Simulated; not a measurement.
# Infrared spectrum of AlGaN₂ from first principles

AlGaN₂, tetragonal, space group P4̄m2 (No. 115); a = 3.113 Å and c = 17.561 Å. Zone-centre modes computed with LDA by linear response (a plane-wave cutoff of 420 eV and 8 × 8 × 2 k-points), at the computed lattice constants. Each line is drawn with a width of 6 cm⁻¹, chosen for the plot; the lines are those of transverse modes, and the longitudinal ones of polar modes lie higher.

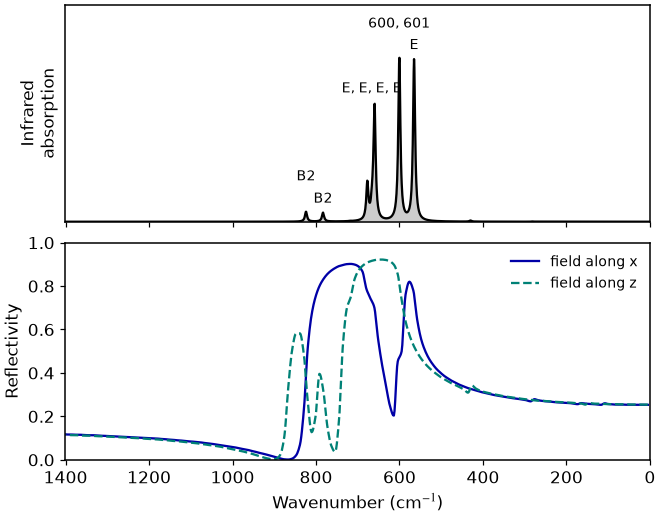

The primitive cell has 16 atoms, so there are 45 optical modes at the zone centre; they fall on 30 frequencies. The strongest infrared line is the E one at 565.1 cm⁻¹. With the field along x more than 80 % of the light is reflected from about 570 to 580 cm⁻¹ and from about 680 to 790 cm⁻¹: reststrahlen bands. The reflectivity treats each mode as an oscillator whose damping is assumed to be 2 % of its frequency.

The structure was drawn up for calculations; no measured crystal of this kind stands behind it.

Measured cost: 7.3 min on 8 threads of Arm Neoverse V1, shared host (DFPT phonons, LDA, AlGaN2, 16 atoms, k-mesh 8×8×2, cutoff 420 eV).
